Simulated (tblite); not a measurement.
# GFN2-xTB run of C2H3NSe (SMILES NC1=C[Se]1)

Aim: the vertical ionisation energy of C2H3NSe at GFN2-xTB, from 2 runs. 

The results are computed with tblite 0.8.0.

20 further runs of the same task are left out: 20 set aside as unsound or not needed.

## Step 1: The molecule

C2H3NSe has 7 atoms, charge 0, and is taken as a singlet. SMILES: `NC1=C[Se]1`. The shape comes from GFN2-xTB, which is rough for such elements, and wasn't checked as a minimum. This is one conformer, not always the lowest.

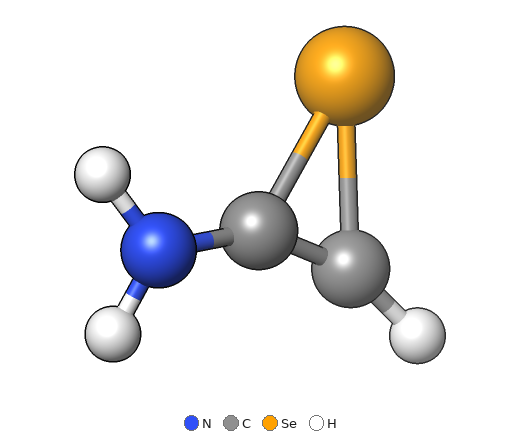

Viewed from a chosen angle; nitrogen blue, carbon grey, selenium orange, hydrogen white.

## Step 2: Energy and gradient at GFN2-xTB

File run.py:

```python
import json
import numpy as np
from tblite.interface import Calculator

symbols = ["N", "C", "C", "Se", "H", "H", "H"]
numbers = np.array([7, 6, 6, 34, 1, 1, 1])
positions = np.array([  # bohr
    [0.030481, 1.923269, 1.394769],
    [0.190919, -0.086663, -0.126196],
    [-0.257003, -2.404242, -0.711217],
    [1.708312, -0.691356, -3.516497],
    [-1.415632, 1.951917, 2.640269],
    [0.491688, 3.611493, 0.639975],
    [-0.748785, -4.304418, -0.321102],
])

calc = Calculator("GFN2-xTB", numbers, positions, charge=0, uhf=0)
calc.set("accuracy", 0.1)
calc.add("spin-polarization", 1.0)
wfn = calc.singlepoint()

print(f"Total energy: {wfn.get('energy') * 627.5095:.8f} kcal/mol")
eps = np.atleast_2d(wfn.get("orbital-energies")) * 27.211386
occ = np.atleast_2d(wfn.get("orbital-occupations"))
filled = occ.sum(axis=0) if eps.shape[0] == 1 else occ[0]
homo = np.nonzero(filled > 0.5)[0].max()
print("  MO   occupation   energy/eV")
for i in range(max(0, homo - 4), min(eps.shape[1], homo + 5)):
    print(f"{i + 1:4d} {filled[i]:10.4f} {eps[0, i]:12.4f}")
mu = wfn.get("dipole") * 2.541746
print(f"|mu|: {np.linalg.norm(mu):.4f} D, components " + " ".join(f"{c:.4f}" for c in mu))
q = wfn.get("charges")
g = wfn.get("gradient")
print("atom     charge      dE/dx        dE/dy        dE/dz   (Eh/bohr)")
for i, s in enumerate(symbols):
    print(f"{s:<2}{i + 1:<3} {q[i]:9.4f} {g[i, 0]:12.7f} {g[i, 1]:12.7f} {g[i, 2]:12.7f}")
print(f"gradient norm {np.linalg.norm(g):.6f} Eh/bohr")
out = {k: np.asarray(wfn.get(k)).tolist() for k in ("energy", "gradient", "charges", "dipole", "orbital-energies", "orbital-occupations")}
out.update(symbols=symbols, positions=(positions * 0.529177210903).tolist())
json.dump(out, open("results.json", "w"))
```

Run with:

```console
$ python run.py
```

What it wrote:

```text
------------------------------------------------------------
  cycle        total energy    energy error   density error
------------------------------------------------------------
      1     -11.77566969062  -1.1932283E+01   2.0396990E-01
      2     -11.79331037426  -1.7640684E-02   1.2735896E-01
      3     -11.74871936966   4.4591005E-02   7.7776642E-02
      4     -11.80845017424  -5.9730805E-02   2.0689791E-02
      5     -11.81022754338  -1.7773691E-03   8.9284290E-03
      6     -11.81022703214   5.1124552E-07   1.8838036E-03
      7     -11.81024322593  -1.6193792E-05   1.1721499E-03
      8     -11.81024860644  -5.3805103E-06   5.6859289E-04
      9     -11.81024923233  -6.2588554E-07   1.7675564E-04
     10     -11.81024926253  -3.0203264E-08   3.2891705E-05
     11     -11.81024926756  -5.0309481E-09   1.3788278E-05
     12     -11.81024926807  -5.0461324E-10   2.3312533E-06
     13     -11.81024926809  -2.3216984E-11   8.2095041E-07
------------------------------------------------------------

 total:                                   0.043 sec
Total energy: -7411.04361309 kcal/mol
  MO   occupation   energy/eV
   7     1.0000     -13.8296
   8     1.0000     -12.4154
   9     1.0000     -11.2885
  10     1.0000     -10.7640
  11     1.0000      -9.1846
  12     0.0000      -6.3116
  13     0.0000      -5.6233
  14     0.0000      -5.3835
  15     0.0000      -0.6015
|mu|: 4.6929 D, components -2.3439 1.5898 3.7418
atom     charge      dE/dx        dE/dy        dE/dz   (Eh/bohr)
N 1     -0.2336   -0.0000700   -0.0000470    0.0000418
C 2      0.1245    0.0000760   -0.0002305   -0.0003499
C 3     -0.0567   -0.0002705   -0.0000214    0.0004761
Se4     -0.2994    0.0001694    0.0002159   -0.0001174
H 5      0.1820    0.0000909    0.0000156   -0.0000286
H 6      0.1958   -0.0000295    0.0000498    0.0000253
H 7      0.0874    0.0000337    0.0000176   -0.0000474
gradient norm 0.000772 Eh/bohr
```

Run time: 0.72 s. Hardware: 1 thread of Intel Xeon at 2.50GHz (Skylake/Cascade Lake), shared host.

## Step 3: The doublet cation, same level

File calc.py:

```python
# GFN2-xTB energy and gradient with ASE
import json
import numpy as np
from ase import Atoms
from tblite.ase import TBLite
from ase.units import Debye

molecule = Atoms(
    symbols=["N", "C", "C", "Se", "H", "H", "H"],
    positions=[
        [0.016130, 1.017750, 0.738080],
        [0.101030, -0.045860, -0.066780],
        [-0.136000, -1.272270, -0.376360],
        [0.904000, -0.365850, -1.860850],
        [-0.749120, 1.032910, 1.397170],
        [0.260190, 1.911120, 0.338660],
        [-0.396240, -2.277800, -0.169920],
    ],
)
start = molecule.get_positions()

molecule.calc = TBLite(
    method="GFN2-xTB",
    charge=1,
    multiplicity=2,
    accuracy=0.1,
    spin_polarization=1.0,
)
print(f"E: {molecule.get_potential_energy():.6f} eV")
print(f"Dipole: {np.linalg.norm(molecule.get_dipole_moment()) / Debye:.4f} D")
print("Charges:", np.round(molecule.get_charges(), 4))
print("Forces (eV/angstrom):")
for a, F in zip(molecule, molecule.get_forces()):
    print(f"{a.symbol:<2} {F[0]:11.6f} {F[1]:11.6f} {F[2]:11.6f}")
json.dump(dict(energy=molecule.get_potential_energy(), forces=molecule.get_forces().tolist(), dipole=molecule.get_dipole_moment().tolist(), charges=molecule.get_charges().tolist(),
               symbols=molecule.get_chemical_symbols(), start=start.tolist(), final=molecule.positions.tolist()), open("results.json", "w"))
```

Run with:

```console
$ python calc.py
```

What it wrote:

```text
------------------------------------------------------------
  cycle        total energy    energy error   density error
------------------------------------------------------------
      1     -11.16702122829  -1.1323634E+01   2.8284564E-01
      2     -11.25157853626  -8.4557308E-02   1.4753749E-01
      3     -11.31504761929  -6.3469083E-02   1.2974239E-01
      4     -11.35939525436  -4.4347635E-02   4.4216540E-02
      5     -11.35788602253   1.5092318E-03   2.6791603E-02
      6     -11.36264377640  -4.7577539E-03   7.4544801E-03
      7     -11.36285058596  -2.0680956E-04   2.1650267E-03
      8     -11.36285437611  -3.7901494E-06   1.0131836E-03
      9     -11.36285463394  -2.5783305E-07   2.0834720E-04
     10     -11.36285468981  -5.5863305E-08   1.4018853E-04
     11     -11.36285471208  -2.2276406E-08   4.8158549E-05
     12     -11.36285471584  -3.7549679E-09   2.4797686E-05
     13     -11.36285471628  -4.4669335E-10   9.1728514E-06
     14     -11.36285471645  -1.6802204E-10   1.9719505E-06
------------------------------------------------------------

 total:                                   0.014 sec
E: -309.199026 eV
Dipole: 2.4043 D
Charges: [-0.171   0.1184 -0.0452  0.4129  0.2528  0.2469  0.1853]
Forces (eV/angstrom):
N    -0.155164   -1.228597   -1.295974
C     0.180909    2.564375    1.087121
C     0.548701   -0.708475   -1.239530
Se   -0.631946   -0.565406    0.972494
H    -0.004553   -0.033664    0.308053
H     0.184512    0.202393    0.122497
H    -0.122460   -0.230626    0.045339
```

Run time: 1.4 s. Hardware: 1 thread of Intel Xeon at 2.50GHz (Skylake/Cascade Lake), shared host.

## Step 4: What came out

Level: GFN2-xTB.

```
                                          quantity         value
                     singlet C2H3NSe: total energy  -11.81025 Eh
                    singlet C2H3NSe: dipole moment        4.69 D
                      singlet C2H3NSe: HOMO energy      -9.18 eV
                      singlet C2H3NSe: LUMO energy      -6.31 eV
                    singlet C2H3NSe: HOMO–LUMO gap       2.87 eV
         singlet C2H3NSe: largest force on an atom    0.028 eV/Å
                      doublet cation: total energy  -11.36285 Eh
          doublet cation: largest force on an atom    2.791 eV/Å
vertical ionisation energy (to the doublet cation)     12.174 eV
```

The vertical ionisation energy comes to 12.17 eV (1175 kJ/mol). No empirical shift is applied, and without it xTB methods put this difference several eV too high. Mulliken charges (singlet C2H3NSe) run from -0.30 on Se4 to +0.20 on H6.
